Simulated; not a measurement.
**CH$_{4}$GaO (SMILES [CH3][Ga][OH]) (doublet): density, localisation and related maps**

Input

```
crystal:
  periodic: [false, false, false]
  atoms:
    - {symbol: C, position_ang: [-0.826536, 0.551064, -0.249745]}
    - {symbol: Ga, position_ang: [1.056703, 0.055300, -0.742147]}
    - {symbol: O, position_ang: [1.919400, -1.122736, 0.319790]}
    - {symbol: H, position_ang: [-1.428460, -0.361076, -0.251525]}
    - {symbol: H, position_ang: [-1.248469, 1.272482, -0.947014]}
    - {symbol: H, position_ang: [-0.813629, 0.973454, 0.758073]}
    - {symbol: H, position_ang: [1.402191, -1.436488, 1.066868]}
basis:
  gaussian: {orbitals: def2-TZVPP}
magnetization: {spin_polarized: true, initial_magnetization: 1}
hamiltonian: {xc: pbe0, dispersion: d4}
output: {orbitals: {seedname: orbitals}}
```

Launched as:

```sh
dft run in.yaml --threads 2 --pin off --events-out ev --progress --plain --max-ram 32768MiB --backend cpu
```

Geometry: PBE0-D4/def2-TZVP.

Theory: UKS PBE0-D4/def2-TZVPP.

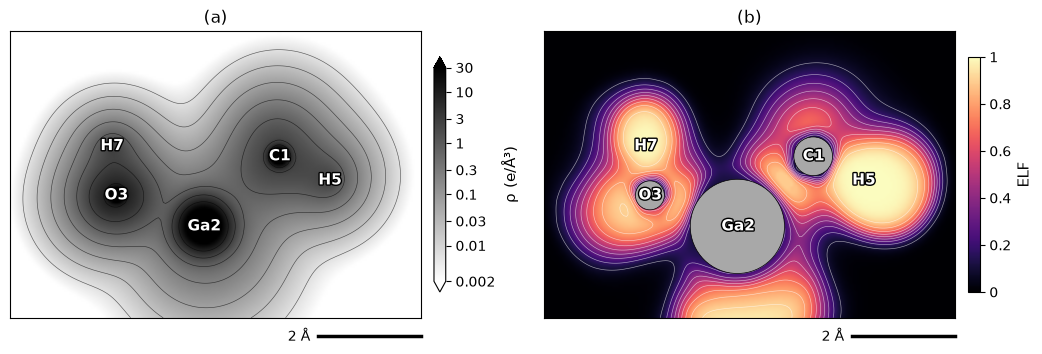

Figure 1. (a) total electron density; (b) electron localisation function on the plane of atoms Ga2, O3 and H7. Grey discs cover the atomic cores in the ELF map.

Describe what can be read from this map.

The plane passes through C, Ga, O and H nuclei.
Ga–O (1.81 Å): ρ is about 0.88 e/Å³ halfway; the ELF peaks at about 0.85 in the valence shell of O, 0.6 Å from its nucleus, and is about 0.25 at the midpoint.
C–Ga (2.01 Å): ρ at the midpoint is about 0.71 e/Å³; the ELF peaks at about 0.90 in the valence shell of C, 0.7 Å from its nucleus, and is about 0.50 at the midpoint.
O–H (0.96 Å): ρ at the midpoint is about 3.7 e/Å³; the ELF climbs to about 1 towards the hydrogen, as it does in any bond to H: a covalent bond by its length.
C–H (1.09 Å): the density is about 2 e/Å³ at the midpoint; the ELF climbs to about 1 towards the hydrogen: a covalent bond by its length.
The ELF also peaks beside O3, away from the bonds: non-bonding electrons, paired or unpaired.

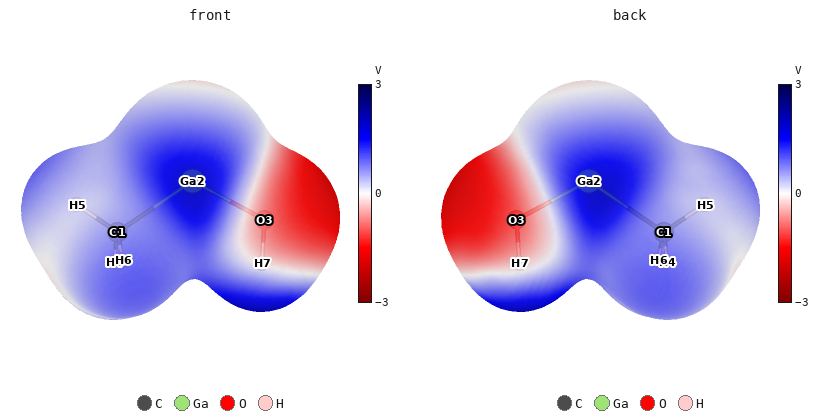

Figure 2. The electrostatic potential painted on the density surface at 0.002 e/bohr³, seen from the front and from behind; red is negative and blue positive.

Where is the surface potential most negative and most positive?

The most negative region (about −1.9 V) lies over O3, the most positive (about +2.0 V) over H7. O3 is a likely acceptor of a hydrogen bond.

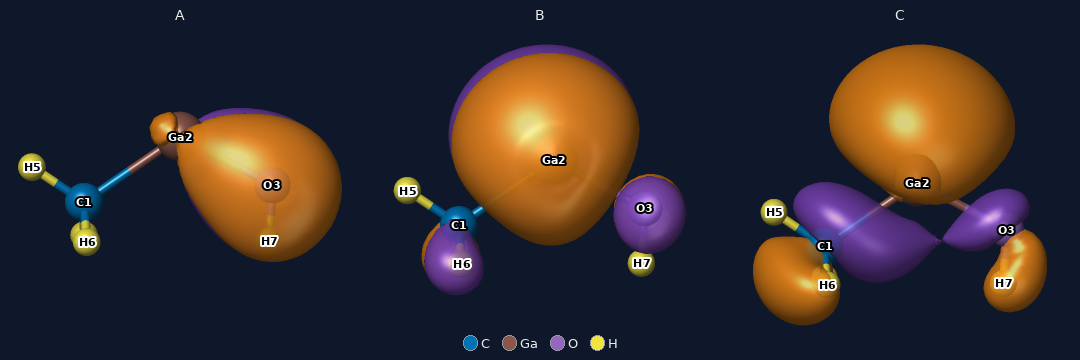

Figure 3. Three frontier orbitals at ±0.08 Å⁻³ᐟ² (orange and purple are the two phases), in no order.

Order the three orbitals by energy and name them. All are α orbitals.

A is the HOMO−1 (α) (−8.60 eV). By Hirshfeld shares it lies mainly on O3 (about 80 %) and Ga2 (about 10 %); largely a lone pair of O3. C is the HOMO (α) (−5.68 eV). By Hirshfeld shares it lies mainly on Ga2 (about 70 %) and C1 (about 15 %). B is the LUMO (α) (−0.98 eV). It lies mainly on Ga2 (about 80 %) and O3 (about 10 %).

What is the gap between the highest occupied and lowest empty α orbitals?

4.70 eV between the orbital energies.

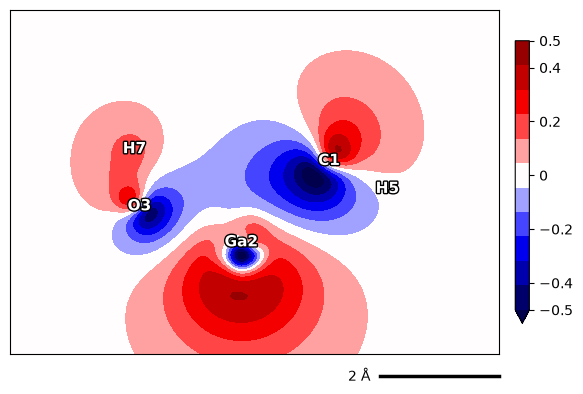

Figure 4. The HOMO (α) on the plane of atoms Ga2, C1 and H5 (values in Å⁻³ᐟ²; the overall sign is arbitrary).

Where does this orbital lie, and at what energy?

By Hirshfeld shares it lies mainly on Ga2 (about 70 %) and C1 (about 15 %). Its energy is −5.68 eV.

Cost: the PBE0-D4/def2-TZVPP single point behind this (7 atoms in its input) needed 6.5 s of wall time on 2 threads (processor not recorded). The program was a development build.
